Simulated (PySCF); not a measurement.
## NMR shielding calculation of C$_{4}$H$_{4}$FNSe

- system: C$_{4}$H$_{4}$FNSe
- method: GIAO BP86/3-21G NMR shielding, non-relativistic, IEF-PCM benzene (PySCF 2.14.0)

The geometry comes from this level: GFN2-xTB. It belongs to a series of runs on one base structure; here: solvent benzene; BP86/3-21G; guess atom. Figures and captions count atoms from 1; the log counts them from 0 in places.

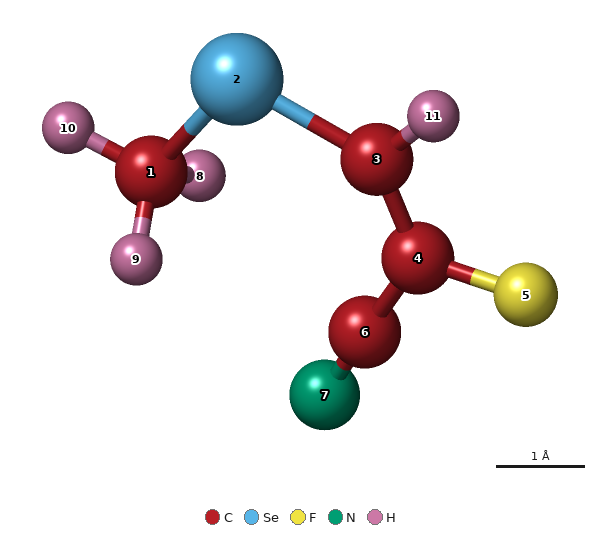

*The structure (ball-and-stick view, seen at a tilt; atoms are numbered from 1 in the order of the input).*

Bond lengths as drawn: C–C 1.34 to 1.41 Å, C–F 1.36 Å, C–H 1.08 to 1.09 Å, C–N 1.15 Å and C–Se 1.86 to 1.95 Å.

Input file
```
{"job": {"kind": "nmr", "xc": "BP86", "basis": "3-21G", "solvent": "benzene", "pop": true, "scf": {"guess": "atom"}}, "charge": 0, "multiplicity": 1}
C      1.771299     0.257829     0.050131
Se     0.979653    -1.472280     0.465287
C     -0.839083    -1.225091     0.170008
C     -1.543198    -0.154240    -0.232559
F     -2.890476    -0.297832    -0.353273
C     -1.090294     1.137511    -0.560846
N     -0.765422     2.203682    -0.835717
H      1.580388     0.512567    -0.988508
H      1.364589     1.017143     0.712046
H      2.840595     0.152463     0.216519
H     -1.402625    -2.129083     0.370868
```

The first line tells a small driver script what to run in PySCF; the rest is the geometry in Å.

Machine: 1 CPU thread, shared host.

Run as:
```bash
OMP_NUM_THREADS=1 python <driver script> task.json out
```

Output
```
final grid: 101992 points
cycle   1  E = -2697.8360121129  dE =  1.590e+00  |g| = 1.099e+00  |ddm| = 4.577e+00
cycle   2  E = -2697.3754269335  dE =  4.606e-01  |g| = 1.628e+00  |ddm| = 3.195e+00
cycle   3  E = -2698.0246959742  dE = -6.493e-01  |g| = 6.722e-01  |ddm| = 2.431e+00
cycle   4  E = -2698.1232320098  dE = -9.854e-02  |g| = 1.638e-01  |ddm| = 6.662e-01
cycle   5  E = -2698.1300602467  dE = -6.828e-03  |g| = 5.546e-02  |ddm| = 2.832e-01
cycle   6  E = -2698.1304900792  dE = -4.298e-04  |g| = 3.111e-02  |ddm| = 9.312e-02
cycle   7  E = -2698.1307443230  dE = -2.542e-04  |g| = 6.724e-03  |ddm| = 4.819e-02
cycle   8  E = -2698.1307556058  dE = -1.128e-05  |g| = 2.339e-03  |ddm| = 8.941e-03
cycle   9  E = -2698.1307566742  dE = -1.068e-06  |g| = 5.084e-04  |ddm| = 3.336e-03
cycle  10  E = -2698.1307567733  dE = -9.915e-08  |g| = 1.191e-04  |ddm| = 9.866e-04
cycle  11  E = -2698.1307567780  dE = -4.648e-09  |g| = 3.411e-05  |ddm| = 2.352e-04
cycle  12  E = -2698.1307567783  dE = -2.733e-10  |g| = 1.629e-05  |ddm| = 6.621e-05
converged SCF energy = -2698.1307567783

GIAO shielding tensors (ppm)
atom      isotropic    diamagn.    paramagn.     s11        s22        s33       span
  0 C      192.865     255.408     -62.543    183.993    190.976    203.626     19.634
  1 Se    1895.659    2971.272   -1075.613   1715.315   1834.219   2137.443    422.128
  2 C       91.884     259.551    -167.667      7.641     95.555    172.458    164.816
  3 C       85.484     244.286    -158.801     24.493    112.474    119.485     94.992
  4 F      281.725     455.666    -173.941    209.281    290.662    345.231    135.951
  5 C      100.453     253.779    -153.326      7.856     18.779    274.723    266.867
  6 N        4.214     345.613    -341.399   -134.392    -81.531    228.565    362.957
  7 H       30.224      31.875      -1.650     24.936     28.374     37.362     12.426
  8 H       30.214      31.937      -1.723     24.897     28.391     37.355     12.458
  9 H       31.465      31.170       0.295     26.158     28.226     40.011     13.853
 10 H       26.847      30.109      -3.263     23.568     26.574     30.398      6.830
```

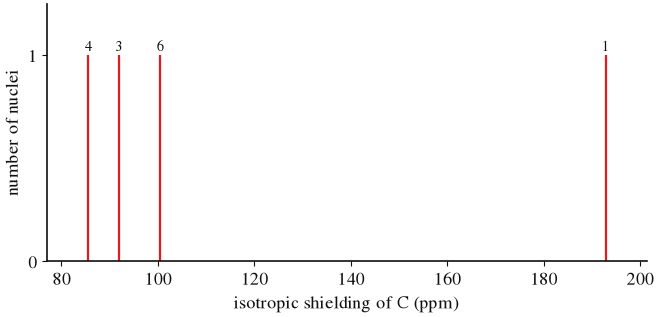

*Isotropic shieldings of the carbon nuclei in this fixed geometry, labelled by atom number; shielding grows to the right, so chemical shift grows to the left.*

The least shielded is C4 (85.5 ppm), the most shielded C1 (192.9 ppm).

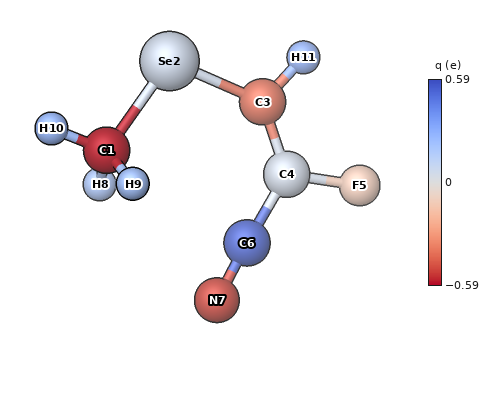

*ESP-fitted charges, as the colour of each atom (ball-and-stick view, seen at a tilt; atoms are numbered from 1 in the order of the input).*

By element: C −0.56 to +0.52, Se +0.06, F −0.13, N −0.49 and H +0.20 to +0.30 e.

Summary

- outcome: converged
- total energy: −2698.130757 hartree
- HOMO: −5.23 eV
- LUMO: −1.95 eV
- dipole moment: 3.13 D
- isotropic shielding, C: 85.5 to 192.9 ppm
- isotropic shielding, Se: 1895.7 ppm
- isotropic shielding, F: 281.7 ppm
- isotropic shielding, N: 4.2 ppm
- isotropic shielding, H: 26.8 to 31.5 ppm
- wall time: 14 s
- peak memory: 0.6 GiB

Remarks

Settings chosen away from the usual ones: solvent benzene; BP86/3-21G; guess atom. Spin–orbit coupling is left out, which matters for the heavy atoms.

Hardware: one thread of Arm Neoverse N1. The machine was shared with other jobs.
